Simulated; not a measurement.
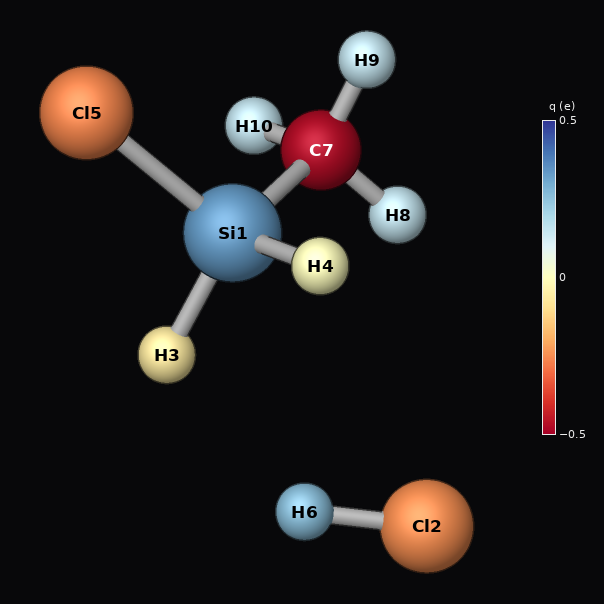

Atoms are coloured by their Mulliken charges. The geometry was computed by an optimisation with PBE0-D4/def2-TZVP. Level of theory: RKS PBE0-D4/def2-TZVP.

> Which atom carries the highest charge (most positive or least negative)?

Si1 (0.33 e).

> And the lowest?

C7 (−0.47 e).

List the Mulliken charges.

```json
{"atom": "Si1", "value (e)": "0.33"}
{"atom": "Cl2", "value (e)": "−0.24"}
{"atom": "H3", "value (e)": "−0.06"}
{"atom": "H4", "value (e)": "0.00"}
{"atom": "Cl5", "value (e)": "−0.26"}
{"atom": "H6", "value (e)": "0.25"}
{"atom": "C7", "value (e)": "−0.47"}
{"atom": "H8", "value (e)": "0.15"}
{"atom": "H9", "value (e)": "0.15"}
{"atom": "H10", "value (e)": "0.15"}
```

Mulliken values depend strongly on the basis set and can even reverse the polarity of a bond.

A run of the PBE0-D4/def2-TZVP calculation behind this (10 atoms in its input) needed 3.5 min (wall time) on 4 threads of Arm Neoverse V1. The host was shared, and the program was a development build.
